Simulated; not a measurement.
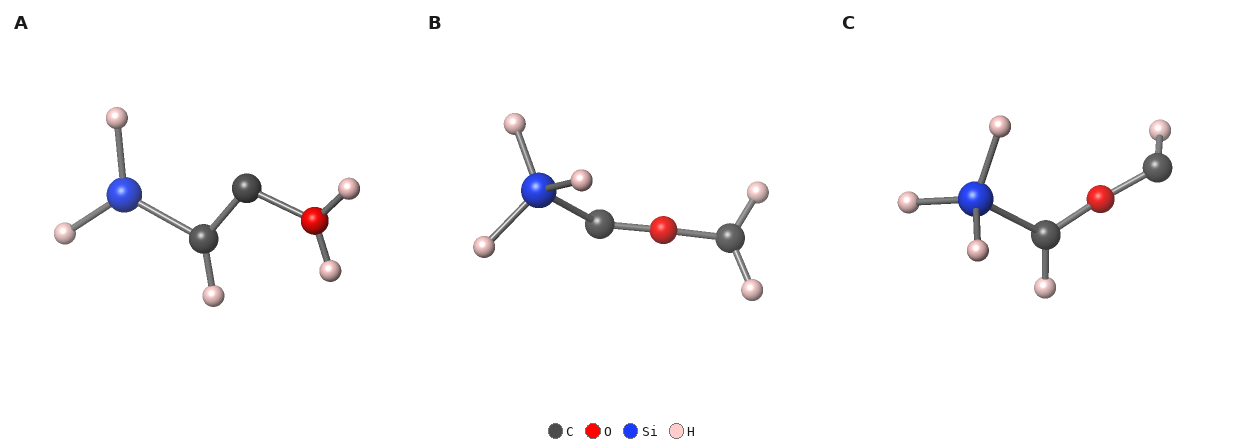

3 stationary structures of one formula. State: charge +1, singlet. Geometries: PBE-D4/def2-SVP. Electronic energies: PBE-D4/def2-SVP, without zero-point energy. No frequency run is at hand to confirm each as a minimum. Each is one conformer, not always the lowest.

Which structure is the most stable?

Answer. A is lowest; B lies 10.5 kcal/mol above it, C lies 18.1 kcal/mol above it.

Cost: 3 timed runs behind this (inputs of 9 atoms) needed 14 to 35 s of wall time each, on 2 threads of Intel Xeon. The hosts were shared, so the times are rough. The program was a development build.
